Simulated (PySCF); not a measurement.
# SiO (SMILES O=[Si]): wB97X-V/STO-6G

Aim: the energy change on altering one bond length of SiO at wB97X-V/STO-6G, from 2 runs. Input form: a Python script.

The results are computed with PySCF 2.14.0.

24 further runs of the same task are left out: 13 that didn't finish, 11 set aside as unsound or not needed.

### 1 The structure to begin with

SiO: 2 atoms, total charge 0, spin state singlet. As SMILES, `O=[Si]`. Geometry: relaxed at PBE0-D4/def2-TZVP.

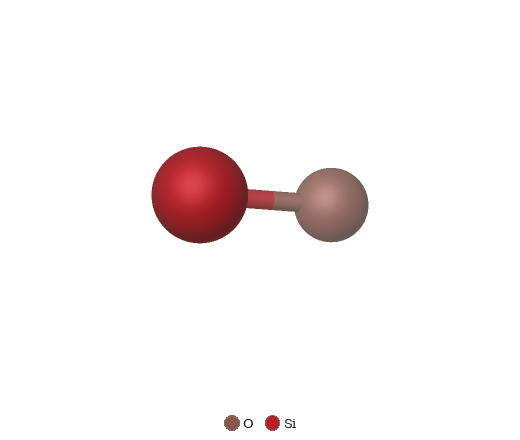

Viewed from a chosen angle; oxygen brown, silicon red.

### 2 A single-point energy at wB97X-V/STO-6G

File mol.xyz:

```xyz
2

O     -0.640700     0.231500    -0.324000
Si     0.640700    -0.231500     0.324000
```

File input.py:

```python
from pyscf import gto, dft

molecule = gto.Mole()
molecule.atom = 'mol.xyz'
molecule.max_memory = 1860
molecule.basis = 'sto-6g'
molecule.spin = 0
molecule.verbose = 4
molecule.build()

calc0 = dft.RKS(molecule, xc='wb97x-v')
calc0.grids.level = 5
calc0.nlcgrids.level = 1
calc0.conv_tol = 1e-10
calc0.kernel()
if not calc0.converged:
    calc0 = calc0.newton().run(calc0.mo_coeff, calc0.mo_occ)

etot = calc0.e_tot
print('E(%s) = %.9f' % ('WB97X-V', etot))
```

Command:

```
$ OMP_NUM_THREADS=1 python input.py
```

The program printed:

```text
PySCF version 2.14.0

[INPUT] num. atoms = 2
[INPUT] num. electrons = 22
[INPUT] charge = 0
[INPUT] spin (= nelec alpha-beta = 2S) = 0
[INPUT] symmetry False subgroup None
[INPUT] Mole.unit = angstrom
[INPUT] Symbol           X                Y                Z      unit          X                Y                Z       unit  Magmom
[INPUT]  1 O     -0.640700000000   0.231500000000  -0.324000000000 AA   -1.210747528009   0.437471597837  -0.612271264359 Bohr   0.0
[INPUT]  2 Si     0.640700000000  -0.231500000000   0.324000000000 AA    1.210747528009  -0.437471597837   0.612271264359 Bohr   0.0

nuclear repulsion = 39.2833323697854
number of shells = 8
number of NR pGTOs = 84
number of NR cGTOs = 14
basis = sto-6g
ecp = {}

[... 62 lines left out ...]
converged SCF energy = -363.226424926993
E(WB97X-V) = -363.226424927
```

Wall time 6.9 s (1 thread of Intel Xeon Platinum 8488C (Sapphire Rapids), shared host); peak memory 0.16 GiB.

### 3 The distorted shape

File calc.py:

```python
from pyscf import gto, dft

mol = gto.Mole()
mol.atom = 'O -0.897003 0.324108 -0.453612; Si 0.640700 -0.231500 0.324000'
mol.verbose = 3
mol.basis = 'sto-6g'
mol.charge = 0
mol.max_memory = 1860
mol.spin = 0
mol.build()

mf = dft.RKS(mol)
mf.xc = 'wb97x-v'
mf.grids.level = 5
mf.nlcgrids.level = 1
mf.conv_tol = 1e-10
mf.kernel()
if not mf.converged:
    mf = mf.newton().run(mf.mo_coeff, mf.mo_occ)

e_final = mf.e_tot
print('E(%s) = %.9f' % ('WB97X-V', e_final))
```

Command:

```
$ OMP_NUM_THREADS=1 python calc.py
```

The program printed:

```text
converged SCF energy = -363.152076488125
E(WB97X-V) = -363.152076488
```

It took 8.1 s on 1 thread of Intel Xeon Platinum 8488C (Sapphire Rapids), shared host; peak memory 0.16 GiB.

### 4 Results

At wB97X-V/STO-6G:

```
                                                          quantity          value
                                         first shape: total energy  -363.22642 Eh
                                        first shape: dipole moment         1.42 D
                                          first shape: HOMO energy       -6.87 eV
                                          first shape: LUMO energy        6.11 eV
                                        first shape: HOMO–LUMO gap       12.98 eV
                                     distorted shape: total energy  -363.15208 Eh
                                    distorted shape: dipole moment         1.91 D
                                      distorted shape: HOMO energy       -5.71 eV
                                      distorted shape: LUMO energy        4.84 eV
                                    distorted shape: HOMO–LUMO gap       10.55 eV
energy change with the O1–Si2 bond stretched from 1.509 to 1.811 Å       2.023 eV
```

In words: With the O1–Si2 bond stretched from 1.509 to 1.811 Å the energy rises by 2.02 eV (195 kJ/mol). The first shape isn't relaxed at this level, so the change isn't measured from a minimum. The minimal basis adds a large error of its own.
